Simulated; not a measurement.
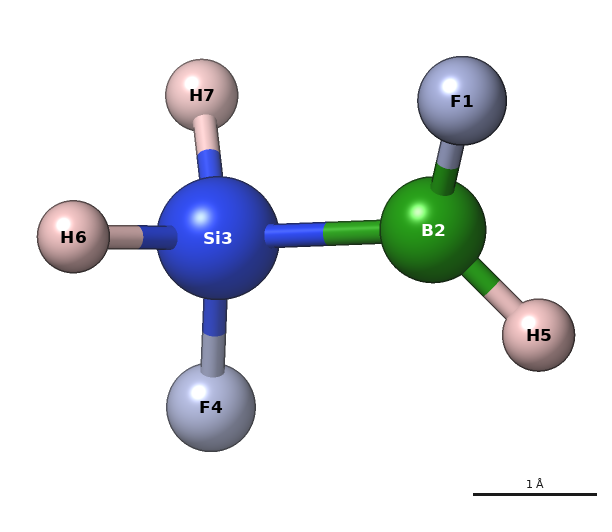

Numbered structure. Computed geometry: PBE-D4/def2-SVP optimisation. No frequency run is at hand to confirm it as a minimum.

Question: Describe the coordination of atom 3.

Answer: Si3 has 4 neighbours (B2 at 2.04, F4 at 1.65, H6 at 1.51, H7 at 1.51 Å); the arrangement is tetrahedral.

Question: What is the geometry at B2?

Answer: B2 has 3 neighbours (F1 at 1.33, Si3 at 2.04, H5 at 1.22 Å); the arrangement is trigonal planar.

Question: What is the dihedral angle F1–B2–Si3–F4?

Answer: 180° in size, that is anti.

Time and hardware: the run behind this (7 atoms in its input) took 23 s (wall time) on 2 threads of Arm Neoverse V2. The host was shared, and the program was a development build.
